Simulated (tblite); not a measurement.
# C2H4N2Si (SMILES [SiH3]C1=NC=N1): IPEA1-xTB

What is the vertical ionisation energy of C2H4N2Si at IPEA1-xTB? 

The calculation is run with tblite 0.8.0.

18 further runs of the same task are left out: 18 set aside as unsound or not needed.

## 1. The molecule

The species is C2H4N2Si (9 atoms), meant as a singlet with charge 0. As SMILES, `[SiH3]C1=NC=N1`. The coordinates come from a GFN2-xTB relaxation.

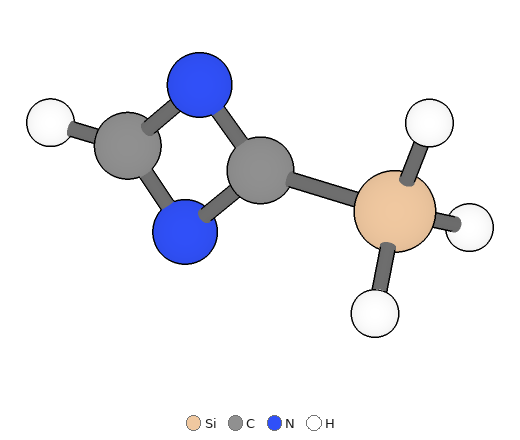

Viewed from a chosen angle; silicon light orange, carbon grey, nitrogen blue, hydrogen white.

## 2. Energy and forces at IPEA1-xTB

job.py reads:

```python
"""IPEA1-xTB energy and gradient"""
import json
import numpy as np
from tblite.interface import Calculator

symbols = ["Si", "C", "N", "C", "N", "H", "H", "H", "H"]
numbers = np.array([14, 6, 7, 6, 7, 1, 1, 1, 1])
positions = np.array([
    [-1.068340, 0.253160, -1.224670],
    [0.117690, 0.039770, 0.214320],
    [0.342000, 0.694220, 1.300440],
    [1.363370, -0.349220, 1.530630],
    [1.178300, -1.030170, 0.470320],
    [-1.830290, 1.473180, -0.979110],
    [-0.238750, 0.337200, -2.426180],
    [-1.911280, -0.942470, -1.238490],
    [2.047300, -0.475680, 2.352730],
]) / 0.529177210903

calc = Calculator("IPEA1-xTB", numbers, positions, charge=0, uhf=0)
calc.set("accuracy", 0.1)
calc.add("spin-polarization", 1.0)
sp = calc.singlepoint()

print(f"E(total): {sp.get('energy') * 2625.4996:.8f} kJ/mol")
eps = np.atleast_2d(sp.get("orbital-energies")) * 27.211386
occ = np.atleast_2d(sp.get("orbital-occupations"))
filled = occ.sum(axis=0) if eps.shape[0] == 1 else occ[0]
homo = np.nonzero(filled > 0.5)[0].max()
print("  MO   occupation   energy/eV")
for i in range(max(0, homo - 4), min(eps.shape[1], homo + 5)):
    print(f"{i + 1:4d} {filled[i]:10.4f} {eps[0, i]:12.4f}")
mu = sp.get("dipole") * 2.541746
print(f"|mu|: {np.linalg.norm(mu):.4f} D, components " + " ".join(f"{c:.4f}" for c in mu))
q = sp.get("charges")
g = sp.get("gradient")
print("atom     charge      dE/dx        dE/dy        dE/dz   (Eh/bohr)")
for i, s in enumerate(symbols):
    print(f"{s:<2}{i + 1:<3} {q[i]:9.4f} {g[i, 0]:12.7f} {g[i, 1]:12.7f} {g[i, 2]:12.7f}")
print(f"gradient norm {np.linalg.norm(g):.6f} Eh/bohr")
out = {k: np.asarray(sp.get(k)).tolist() for k in ("energy", "gradient", "charges", "dipole", "orbital-energies", "orbital-occupations")}
out.update(symbols=symbols, positions=(positions * 0.529177210903).tolist())
json.dump(out, open("results.json", "w"))
```

The run is started by

```sh
$ python job.py
```

What it wrote:

```text
------------------------------------------------------------
  cycle        total energy    energy error   density error
------------------------------------------------------------
      1     -15.59785795272  -1.5800448E+01   4.1395793E-01
      2     -15.10951069250   4.8834726E-01   4.7141272E-01
      3     -16.22524863313  -1.1157379E+00   2.0252648E-01
      4     -16.39559786044  -1.7034923E-01   5.8610190E-02
      5     -16.41878017842  -2.3182318E-02   2.2951370E-02
      6     -16.42425999796  -5.4798195E-03   5.2937989E-03
      7     -16.42447972453  -2.1972657E-04   1.5533643E-03
      8     -16.42449214849  -1.2423961E-05   6.2306318E-04
      9     -16.42449421337  -2.0648784E-06   3.3281913E-04
     10     -16.42449503430  -8.2092802E-07   1.1736033E-04
     11     -16.42449515194  -1.1764126E-07   8.7383173E-06
     12     -16.42449515220  -2.5937297E-10   5.8956585E-06
     13     -16.42449515249  -2.8963854E-10   2.6162480E-07
------------------------------------------------------------

 total:                                   0.027 sec
E(total): -43122.50545307 kJ/mol
  MO   occupation   energy/eV
   9     1.0000     -13.5123
  10     1.0000     -13.5003
  11     1.0000     -13.0039
  12     1.0000     -12.2742
  13     1.0000     -11.5622
  14     0.0000      -9.5218
  15     0.0000      -6.3970
  16     0.0000      -5.9007
  17     0.0000      -5.6987
|mu|: 0.5296 D, components -0.3864 0.2506 -0.2615
atom     charge      dE/dx        dE/dy        dE/dz   (Eh/bohr)
Si1      0.2009    0.0003476    0.0007683    0.0009044
C 2      0.1389    0.0142522    0.0015846    0.0221306
N 3     -0.2356   -0.0056915    0.0020328   -0.0054767
C 4      0.1624   -0.0091106    0.0053399   -0.0066887
N 5     -0.2576    0.0036157   -0.0076740   -0.0040022
H 6     -0.0325   -0.0066039    0.0109027    0.0024383
H 7     -0.0321    0.0084772    0.0009445   -0.0110025
H 8     -0.0318   -0.0079740   -0.0115860    0.0006285
H 9      0.0873    0.0026873   -0.0023129    0.0010682
gradient norm 0.039773 Eh/bohr
```

It took 0.39 s on 1 thread of Intel Xeon at 2.50GHz (Skylake/Cascade Lake), shared host.

## 3. The doublet cation

start.xyz reads:

```xyz
9

Si    -1.068340     0.253160    -1.224670
C      0.117690     0.039770     0.214320
N      0.342000     0.694220     1.300440
C      1.363370    -0.349220     1.530630
N      1.178300    -1.030170     0.470320
H     -1.830290     1.473180    -0.979110
H     -0.238750     0.337200    -2.426180
H     -1.911280    -0.942470    -1.238490
H      2.047300    -0.475680     2.352730
```

job.py reads:

```python
import json
import numpy as np
from ase.io import read
from tblite.ase import TBLite
from ase.units import kcal, mol as mol_
from ase.units import Debye

system = read("start.xyz")
start = system.get_positions()

system.calc = TBLite(
    method="IPEA1-xTB",
    charge=1,
    multiplicity=2,
    accuracy=0.1,
    spin_polarization=1.0,
    verbosity=0,
)
print(f"Potential energy: {system.get_potential_energy() / (kcal / mol_):.6f} kcal/mol")
print(f"Dipole: {np.linalg.norm(system.get_dipole_moment()) / Debye:.4f} D")
for a, q in zip(system, system.get_charges()):
    print(f"{a.symbol}{a.index + 1} {q:+.4f}")
print("Forces (eV/angstrom):")
for a, F in zip(system, system.get_forces()):
    print(f"{a.symbol:<2} {F[0]:11.6f} {F[1]:11.6f} {F[2]:11.6f}")
json.dump(dict(energy=system.get_potential_energy(), forces=system.get_forces().tolist(), dipole=system.get_dipole_moment().tolist(), charges=system.get_charges().tolist(),
               symbols=system.get_chemical_symbols(), start=start.tolist(), final=system.positions.tolist()), open("results.json", "w"))
```

The run is started by

```sh
$ python job.py
```

What it wrote:

```text
Potential energy: -9974.127463 kcal/mol
Dipole: 1.3019 D
Si1 +0.3906
C2 +0.2008
N3 -0.0767
C4 +0.2369
N5 -0.0713
H6 +0.0634
H7 +0.0282
H8 +0.0282
H9 +0.2000
Forces (eV/angstrom):
Si   -0.384478   -0.338233   -0.899504
C    -1.266645    1.758316    0.266218
N     0.640319   -2.406923   -1.904792
C     1.166111   -1.681813   -0.323966
N    -0.394592    2.236234    2.071019
H     0.279414   -0.236570    0.120979
H    -0.229774   -0.025841    0.466537
H     0.352293    0.397428    0.082603
H    -0.162648    0.297401    0.120906
```

It took 1.7 s on 1 thread of Intel Xeon at 2.50GHz (Skylake/Cascade Lake), shared host.

## 4. Summary of results

Level: IPEA1-xTB.

```
                                          quantity         value
                    singlet C2H4N2Si: total energy  -16.42450 Eh
                   singlet C2H4N2Si: dipole moment        0.53 D
                     singlet C2H4N2Si: HOMO energy     -11.56 eV
                     singlet C2H4N2Si: LUMO energy      -9.52 eV
                   singlet C2H4N2Si: HOMO–LUMO gap       2.04 eV
        singlet C2H4N2Si: largest force on an atom    1.356 eV/Å
                      doublet cation: total energy  -15.89478 Eh
          doublet cation: largest force on an atom    3.136 eV/Å
vertical ionisation energy (to the doublet cation)     14.414 eV
```

What this shows: The vertical ionisation energy comes to 14.41 eV (332 kcal/mol). The largest force (singlet C2H4N2Si) is 1.36 eV/Å: the shape isn't a stationary point for this species at this level. No empirical shift is applied, and without it xTB methods put this difference several eV too high.
